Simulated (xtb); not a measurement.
## Run report: CH₅NOSn, property calculation

- system: CH₅NOSn
- method: GFN2-xTB (xtb 6.7.1 later snapshot)

The geometry was optimised with GFN2-xTB.

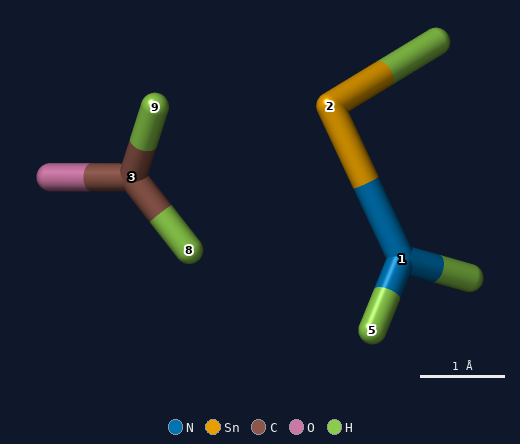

The structure (stick view, seen at a tilt; atoms are numbered from 1 in the order of the input). Sticks mark near contacts. Bond lengths as drawn: C–H 1.11 Å, C–O 1.20 Å, H–N 1.01 Å, H–Sn 1.85 Å and N–Sn 2.03 Å.

### Summary

| quantity | value |
| --- | --- |
| outcome | converged |
| electrons treated | 24 |
| total energy | −13.742307 hartree |
| dispersion energy | −0.004717 hartree |
| basis functions | 27 |
| HOMO | −10.41 eV |
| LUMO | −8.06 eV |
| dipole moment | 2.86 D |
| hardware | 1 thread of Arm Neoverse V2, 128 GiB of memory available, shared host |
| peak memory | 0.075 GiB |

### Notes

Settings chosen away from the usual ones: method = gfn2-xtb; task = fod; geo = {"prev": "A"}; x = {"etemp": 100}.

### Input file (start.xyz)
```
9

N     -0.06716     1.76509    -0.43813
Sn    -0.27161     0.55147     1.17335
C      0.29158    -2.13342    -0.28982
O     -0.75541    -2.69908    -0.40021
H      0.12907     1.46751    -1.38352
H     -0.20052     2.76529    -0.45646
H     -0.68884     1.97738     2.27576
H      0.64217    -1.37954    -1.01971
H      1.00911    -2.36101     0.52154
```

### File xcontrol
```
$chrg 0
$spin 0
$scc
   temp=100
$end
```

Command:
```bash
xtb start.xyz --etemp 100 -I xcontrol --fod --gfn2 > out.txt 2> xtb.err
```

### The program's output
```
* xtb version 6.7.1
   ID    Z sym.   atoms
    1    7 N      1
    2   50 Sn     2
    3    6 C      3
    4    8 O      4
    5    1 H      5-9

           -------------------------------------------------
          |                Calculation Setup                |
           -------------------------------------------------

          program call               : xtb start.xyz --etemp 100 -I xcontrol --fod --gfn2
          coordinate file            : start.xyz
          omp threads                :                     1

molecular fragmentation (1/2 indicates fragments):
112211122
# atoms in fragment 1/2:     5     4
 fragment masses (1/2) :      135.74       30.03
CMA distance (Bohr)    :   6.423
constraining FC (au)   :  0.0500

           -------------------------------------------------
          |                 G F N 2 - x T B                 |
           -------------------------------------------------

      * Hamiltonian:
        H0-scaling (s, p, d)           1.850000    2.230000    2.230000
        zeta-weighting                 0.500000
      * Dispersion:
        s8                             2.700000
        a1                             0.520000
        a2                             5.000000
        s9                             5.000000
      * Repulsion:
        kExp                           1.500000    1.000000
        rExp                           1.000000
      * Coulomb:
        alpha                          2.000000
        third order                    shell-resolved
        anisotropic                    true
        a3                             3.000000
        a5                             4.000000
        cn-shift                       1.200000
        cn-exp                         4.000000
        max-rad                        5.000000

          ...................................................
          :                      SETUP                      :
          :.................................................:
          :  # basis functions                  27          :
          :  # atomic orbitals                  26          :
          :  # shells                           14          :
          :  # electrons                        24          :
          :  max. iterations                   250          :
          :  Hamiltonian                  GFN2-xTB          :
          :  restarted?                      false          :
          :  GBSA solvation                  false          :
          :  PC potential                    false          :
          :  electronic temp.          100.0000000     K    :
          :  accuracy                    1.0000000          :
          :  -> integral cutoff          0.2500000E+02      :
          :  -> integral neglect         0.1000000E-07      :
          :  -> SCF convergence          0.1000000E-05 Eh   :
          :  -> wf. convergence          0.1000000E-03 e    :
          :  Broyden damping             0.4000000          :
          :  net charge                          0          :
          :  unpaired electrons                  0          :
          ...................................................

 iter      E             dE          RMSdq      gap      omega  full diag
   1    -11.8613496 -0.118613E+02  0.228E+01    0.85       0.0  T
   2    -11.3751489  0.486201E+00  0.200E+01    0.98       1.0  T
   3    -13.7517349 -0.237659E+01  0.123E+01    1.51       1.0  T
   4    -13.7433734  0.836149E-02  0.122E+01    1.54       1.0  T
   5    -13.7679116 -0.245382E-01  0.130E+01    1.16       1.0  T
   6    -13.7691357 -0.122415E-02  0.125E+01    0.82       1.0  T
   7    -13.7922665 -0.231308E-01  0.598E+00    1.86       1.0  T
   8    -13.8307498 -0.384833E-01  0.561E+00    2.21       1.0  T
   9    -13.8332931 -0.254325E-02  0.533E+00    2.33       1.0  T
  10    -13.8496594 -0.163663E-01  0.243E+00    3.55       1.0  T
  11    -13.8513275 -0.166812E-02  0.198E+00    3.41       1.0  T
  12    -13.8543643 -0.303681E-02  0.768E-01    2.73       1.0  T
  13    -13.8548060 -0.441710E-03  0.325E-01    2.44       1.0  T
  14    -13.8548343 -0.282189E-04  0.103E-01    2.34       1.0  T
  15    -13.8548438 -0.954529E-05  0.369E-02    2.36       1.0  T
  16    -13.8548392  0.461627E-05  0.757E-02    2.31       1.0  T
  17    -13.8548460 -0.676607E-05  0.344E-02    2.33       1.0  T
  18    -13.8548479 -0.198310E-05  0.183E-02    2.35       1.8  T
  19    -13.8548482 -0.223270E-06  0.581E-03    2.36       5.7  T
  20    -13.8548482 -0.226230E-07  0.957E-04    2.36      34.8  T
  21    -13.8548482 -0.213030E-09  0.215E-04    2.36     155.2  T

   *** convergence criteria satisfied after 21 iterations ***

         #    Occupation            Energy/Eh            Energy/eV
      -------------------------------------------------------------
         1        2.0000           -0.7900695             -21.4989
       ...           ...                  ...                  ...
         6        2.0000           -0.5589340             -15.2094
         7        2.0000           -0.5456385             -14.8476
         8        2.0000           -0.4998767             -13.6023
         9        2.0000           -0.4400890             -11.9754
        10        2.0000           -0.4262025             -11.5976
        11        2.0000           -0.3832598             -10.4290
        12        2.0000           -0.3826730             -10.4131 (HOMO)
        13                         -0.2960615              -8.0562 (LUMO)
        14                         -0.2475222              -6.7354
        15                         -0.1477655              -4.0209
        16                         -0.1060357              -2.8854
        17                         -0.1025181              -2.7897
       ...                                ...                  ...
        26                          0.6055260              16.4772
      -------------------------------------------------------------
                  HL-Gap            0.0866116 Eh            2.3568 eV
             Fermi-level           -0.3393672 Eh           -9.2347 eV

 SCC (total)                   0 d,  0 h,  0 min,  0.004 sec
 SCC setup                      ...        0 min,  0.000 sec (  1.226%)
 Dispersion                     ...        0 min,  0.000 sec (  0.629%)
 classical contributions        ...        0 min,  0.000 sec (  0.125%)
 integral evaluation            ...        0 min,  0.000 sec (  9.577%)
 iterations                     ...        0 min,  0.003 sec ( 68.924%)
 molecular gradient             ...        0 min,  0.001 sec ( 17.985%)
 printout                       ...        0 min,  0.000 sec (  1.329%)

         :::::::::::::::::::::::::::::::::::::::::::::::::::::
         ::                     SUMMARY                     ::
         :::::::::::::::::::::::::::::::::::::::::::::::::::::
         :: total energy             -13.742307021545 Eh    ::
         :: gradient norm              0.000104160333 Eh/a0 ::
         :: HOMO-LUMO gap              2.356820624159 eV    ::
         ::.................................................::
         :: SCC energy               -13.854843067207 Eh    ::
         :: -> isotropic ES            0.030211615195 Eh    ::
         :: -> anisotropic ES          0.006392856683 Eh    ::
         :: -> anisotropic XC          0.002774734034 Eh    ::
         :: -> dispersion             -0.004716768868 Eh    ::
         :: repulsion energy           0.112536045662 Eh    ::
         :: add. restraining           0.000000000000 Eh    ::
         :: total charge               0.000000000000 e     ::
         :::::::::::::::::::::::::::::::::::::::::::::::::::::

           -------------------------------------------------
          |                Property Printout                |
           -------------------------------------------------

    * Orbital Energies and Occupations

         #    Occupation            Energy/Eh            Energy/eV
      -------------------------------------------------------------
         1        2.0000           -0.7900695             -21.4989
         2        2.0000           -0.7406279             -20.1535
         3        2.0000           -0.6359600             -17.3054
         4        2.0000           -0.5872327             -15.9794
         5        2.0000           -0.5789052             -15.7528
         6        2.0000           -0.5589340             -15.2094
         7        2.0000           -0.5456385             -14.8476
         8        2.0000           -0.4998767             -13.6023
         9        2.0000           -0.4400890             -11.9754
        10        2.0000           -0.4262025             -11.5976
        11        2.0000           -0.3832598             -10.4290
        12        2.0000           -0.3826730             -10.4131 (HOMO)
        13                         -0.2960615              -8.0562 (LUMO)
        14                         -0.2475222              -6.7354
        15                         -0.1477655              -4.0209
        16                         -0.1060357              -2.8854
        17                         -0.1025181              -2.7897
        18                         -0.0696152              -1.8943
        19                         -0.0619447              -1.6856
        20                          0.0163557               0.4451
        21                          0.1042127               2.8358
        22                          0.2313423               6.2951
        23                          0.2450381               6.6678
       ...                                ...                  ...
        26                          0.6055260              16.4772
      -------------------------------------------------------------
                  HL-Gap            0.0866116 Eh            2.3568 eV
             Fermi-level           -0.3393672 Eh           -9.2347 eV

     #   Z          covCN         q      C6AA      α(0)
     1   7          2.544    -0.409    30.664     8.224
     2  50          1.718     0.263   455.150    45.858
     3   6          2.740     0.181    24.107     8.039
     4   8          0.856    -0.286    19.524     5.924
     5   1          0.861     0.147     1.418     1.866
     6   1          0.861     0.166     1.299     1.786
     7   1          0.853    -0.150     7.758     4.364
     8   1          0.922     0.048     2.348     2.396
     9   1          0.922     0.040     2.452     2.449

 Mol. C6AA /au·bohr⁶  :       1922.278795
 Mol. C8AA /au·bohr⁸  :     113095.520321
 Mol. α(0) /au        :         80.905468

NFOD :     0.0000

 Loewdin FODpop      n(s)   n(p)   n(d)
     1      0.0000   0.000  0.000  0.000
     2      0.0000   0.000  0.000  0.000
     3      0.0000   0.000  0.000  0.000
     4      0.0000   0.000  0.000  0.000
     5      0.0000   0.000  0.000  0.000
     6      0.0000   0.000  0.000  0.000
     7      0.0000   0.000  0.000  0.000
     8      0.0000   0.000  0.000  0.000
     9      0.0000   0.000  0.000  0.000

Wiberg/Mayer (AO) data.
largest (>0.10) Wiberg bond orders for each atom

 ---------------------------------------------------------------------------
     #   Z sym  total        # sym  WBO       # sym  WBO       # sym  WBO
 ---------------------------------------------------------------------------
     1   7      3.268 --     2      1.344     5      0.957     6      0.950
     2  50      2.412 --     1      1.344     7      0.911
     3   6      3.914 --     4      1.962     9      0.933     8      0.929
     4   8      2.096 --     3      1.962
     5   1      0.978 --     1      0.957
     6   1      0.972 --     1      0.950
     7   1      0.949 --     2      0.911
     8   1      0.998 --     3      0.929
     9   1      0.998 --     3      0.933
 ---------------------------------------------------------------------------

Topologies differ in total number of bonds
Writing topology from bond orders to xtbtopo.mol

molecular dipole:
                 x           y           z       tot (Debye)
 q only:        0.727       0.046      -0.187
   full:        0.964      -0.457      -0.356       2.857
molecular quadrupole (traceless):
                xx          xy          yy          xz          yz          zz
 q only:        1.831      -3.655      -3.580       0.088      -4.691       1.749
  q+dip:        1.402      -4.873      -4.668      -0.013      -8.279       3.267
   full:        4.250      -4.320      -6.613       0.641      -8.267       2.362

 cube_pthr     :   0.050
 cube_step     :   0.400
 cube_boundoffset     :   3.000
 non-zero P (%):   0.000   nmat:       0
 Grid Boundaries (x y z) :
   4.9069415296157324        8.2256407551516570        7.3005631253662138
  -4.4275180117995268       -8.1005219884405371       -5.6144738879348717
 Total # of points       32472
 writing fod.cub
 N    (numint) :  0.000
cpu  time for cube

           -------------------------------------------------
          | TOTAL ENERGY              -13.742307021545 Eh   |
          | GRADIENT NORM               0.000104160333 Eh/α |
          | HOMO-LUMO GAP               2.356820624159 eV   |
           -------------------------------------------------

------------------------------------------------------------------------
------------------------------------------------------------------------
 total:
 *  cpu-time:     0 d,  0 h,  0 min,  0.023 sec
 * ratio c/w:     0.999 speedup
 SCF:
 *  cpu-time:     0 d,  0 h,  0 min,  0.004 sec
 * ratio c/w:     0.997 speedup
```

### Standard error
```
normal termination of xtb
```

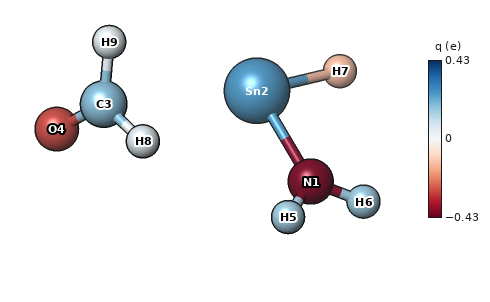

Mulliken charges, as the colour of each atom (ball-and-stick view, seen at a tilt; atoms are numbered from 1 in the order of the input). By element: N −0.41, Sn +0.26, C +0.18, O −0.29 and H −0.15 to +0.17 e.
